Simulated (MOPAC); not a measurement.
# CH4OSi (SMILES C1O[SiH2]1) at MNDO (COSMO toluene)

Aim: the vertical electron affinity of CH4OSi at MNDO (COSMO toluene), from 2 runs. 

The calculation is run with MOPAC 23.2.5.

3 further runs of the same task are left out: 1 that didn't finish, 2 set aside as unsound or not needed.

## (1) The system as given

The species is CH4OSi (7 atoms), meant as a singlet with charge 0. SMILES: `C1O[SiH2]1`. Geometry: relaxed at GFN2-xTB.

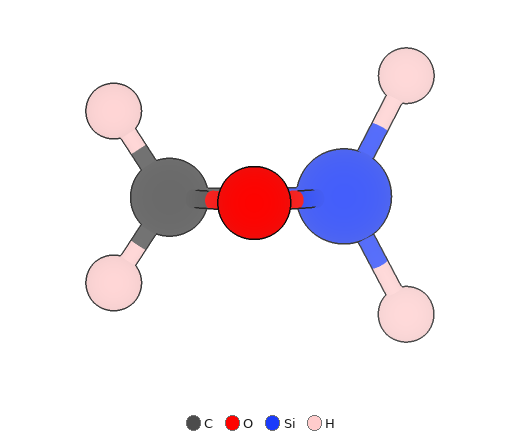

Viewed from a chosen angle; carbon dark grey, oxygen red, silicon blue, hydrogen pink.

## (2) Energy and gradient at MNDO (COSMO toluene)

Contents of ch4osi.mop:

```
MNDO SINGLET GRADIENTS EPS=2.37 1SCF AUX(PRECISION=9) THREADS=1
MNDO gradient

C -0.565460 1 -0.267790 1 -0.693370 1
O -0.024570 1 -1.108770 1 0.381340 1
Si 0.546130 1 0.410820 1 0.612900 1
H -1.641920 1 -0.191990 1 -0.635400 1
H -0.200000 1 -0.574290 1 -1.663000 1
H -0.056920 1 1.133360 1 1.712170 1
H 1.942730 1 0.598670 1 0.285370 1
```

Run with:

```bash
$ mopac ch4osi.mop
```

ch4osi.out:

```text
MOPAC v23.2.5
MNDO CALCULATION RESULTS
[...]
           Empirical Formula: C H4 O Si  =     7 atoms
      MOLECULAR POINT GROUP   :   Cs
[...]
     SCF FIELD WAS ACHIEVED
[...]
          FINAL HEAT OF FORMATION =        -31.49922 KCAL/MOL =    -131.79273 KJ/MOL
          VAN DER WAALS AREA      =         97.57 SQUARE ANGSTROMS
          DIELECTRIC ENERGY       =         -0.15261 EV
          COSMO AREA              =         97.57 SQUARE ANGSTROMS
          COSMO VOLUME            =         85.00 CUBIC ANGSTROMS
          GRADIENT NORM           =        125.01501          =       47.25123 PER ATOM
          IONIZATION POTENTIAL    =          9.713838 EV
          HOMO LUMO ENERGIES (EV) =         -9.714  1.494
          NO. OF FILLED LEVELS    =          9
          MOLECULAR WEIGHT        =         60.1275         POINT GROUP:  Cs
[...]
                             CARTESIAN COORDINATES
   1    C       -0.565460000    -0.267790000    -0.693370000
   2    O       -0.024570000    -1.108770000     0.381340000
   3   Si        0.546130000     0.410820000     0.612900000
   4    H       -1.641920000    -0.191990000    -0.635400000
   5    H       -0.200000000    -0.574290000    -1.663000000
   6    H       -0.056920000     1.133360000     1.712170000
   7    H        1.942730000     0.598670000     0.285370000
           Empirical Formula: C H4 O Si  =     7 atoms
      MOLECULAR POINT GROUP   :   Cs
[...]
              NET ATOMIC CHARGES AND DIPOLE CONTRIBUTIONS
  ATOM NO.   TYPE          CHARGE      No. of ELECS.   s-Pop       p-Pop
    1          C          -0.251393        4.2514     1.28818     2.96322
    2          O          -0.593720        6.5937     1.87564     4.71808
    3         Si           1.355534        2.6445     1.02468     1.61978
    4          H           0.028343        0.9717     0.97166
    5          H           0.028475        0.9715     0.97153
    6          H          -0.283401        1.2834     1.28340
    7          H          -0.283838        1.2838     1.28384
 DIPOLE           X         Y         Z       TOTAL
 POINT-CHG.     1.487     3.696     0.707     4.046
 HYBRID        -0.414    -0.722    -0.312     0.889
 SUM            1.073     2.974     0.395     3.186
[...]
 * JOB ENDED NORMALLY *
[...]
```

It took 0.04 s on 1 thread of Arm Neoverse V2, shared host.

## (3) The doublet anion

Contents of mol.mop:

```
MNDO 1SCF DOUBLET GRADIENTS CHARGE=-1 EPS=2.37 AUX(PRECISION=6) T=10M THREADS=1
CH4OSi

C     -0.565460 1    -0.267790 1    -0.693370 1
O     -0.024570 1    -1.108770 1     0.381340 1
Si     0.546130 1     0.410820 1     0.612900 1
H     -1.641920 1    -0.191990 1    -0.635400 1
H     -0.200000 1    -0.574290 1    -1.663000 1
H     -0.056920 1     1.133360 1     1.712170 1
H      1.942730 1     0.598670 1     0.285370 1
```

Run with:

```bash
$ mopac mol.mop
```

mol.out:

```text
MOPAC v23.2.5
MNDO CALCULATION RESULTS
[...]
           Empirical Formula: C H4 O Si  =     7 atoms
      MOLECULAR POINT GROUP   :   Cs
[...]
     SCF FIELD WAS ACHIEVED
[...]
          FINAL HEAT OF FORMATION =        -33.62266 KCAL/MOL =    -140.67720 KJ/MOL
          VAN DER WAALS AREA      =         97.57 SQUARE ANGSTROMS
          DIELECTRIC ENERGY       =         -1.43162 EV
          COSMO AREA              =         97.57 SQUARE ANGSTROMS
          COSMO VOLUME            =         85.00 CUBIC ANGSTROMS
          GRADIENT NORM           =        118.07746          =       44.62908 PER ATOM
          IONIZATION POTENTIAL    =          1.853853 EV
          ALPHA SOMO LUMO (EV)    =         -1.854  5.356
          BETA  SOMO LUMO (EV)    =         -6.239  5.680
          NO. OF ALPHA ELECTRONS  =         10
          NO. OF BETA  ELECTRONS  =          9
          MOLECULAR WEIGHT        =         60.1275         POINT GROUP:  Cs
[...]
                             CARTESIAN COORDINATES
   1    C       -0.565460000    -0.267790000    -0.693370000
   2    O       -0.024570000    -1.108770000     0.381340000
   3   Si        0.546130000     0.410820000     0.612900000
   4    H       -1.641920000    -0.191990000    -0.635400000
   5    H       -0.200000000    -0.574290000    -1.663000000
   6    H       -0.056920000     1.133360000     1.712170000
   7    H        1.942730000     0.598670000     0.285370000
           Empirical Formula: C H4 O Si  =     7 atoms
      MOLECULAR POINT GROUP   :   Cs
[...]
              NET ATOMIC CHARGES AND DIPOLE CONTRIBUTIONS
  ATOM NO.   TYPE          CHARGE      No. of ELECS.   s-Pop       p-Pop
    1          C          -0.359841        4.3598     1.29676     3.06308
    2          O          -0.643542        6.6435     1.87567     4.76788
    3         Si           1.152981        2.8470     1.33396     1.51306
    4          H          -0.017439        1.0174     1.01744
    5          H          -0.017053        1.0171     1.01705
    6          H          -0.556385        1.5564     1.55639
    7          H          -0.558722        1.5587     1.55872
 DIPOLE           X         Y         Z       TOTAL
 POINT-CHG.    -0.175     0.918    -0.565     1.092
 HYBRID        -1.529    -1.747    -1.469     2.747
 SUM           -1.704    -0.829    -2.034     2.780
[...]
                    (S**2)  =    0.776095
[...]
 * JOB ENDED NORMALLY *
[...]
```

Run time: 0.04 s. Hardware: 1 thread of Arm Neoverse V2, shared host.

## (4) Summary of results

Level: MNDO (COSMO toluene).

| quantity | value |
| --- | --- |
| singlet CH4OSi: dipole moment | 3.19 D |
| singlet CH4OSi: HOMO energy | -9.71 eV |
| singlet CH4OSi: LUMO energy | 1.49 eV |
| singlet CH4OSi: HOMO–LUMO gap | 11.21 eV |
| singlet CH4OSi: heat of formation at this unrelaxed shape | -31.5 kcal/mol |
| singlet CH4OSi: largest force on an atom | 4.131 eV/Å |
| doublet anion: HOMO energy (over α and β) | -1.85 eV |
| doublet anion: LUMO energy (over α and β) | 5.36 eV |
| doublet anion: heat of formation at this unrelaxed shape | -33.6 kcal/mol |
| doublet anion: ⟨S²⟩ | 0.776 |
| doublet anion: largest force on an atom | 3.723 eV/Å |
| vertical electron affinity (to the doublet anion) | 0.092 eV |

What this shows: At fixed nuclei the extra electron is bound by 0.09 eV (2.1 kcal/mol). The largest force (singlet CH4OSi) is 4.13 eV/Å: the shape isn't a stationary point for this species at this level. A minimal valence basis can't be trusted even for the sign of an electron affinity.
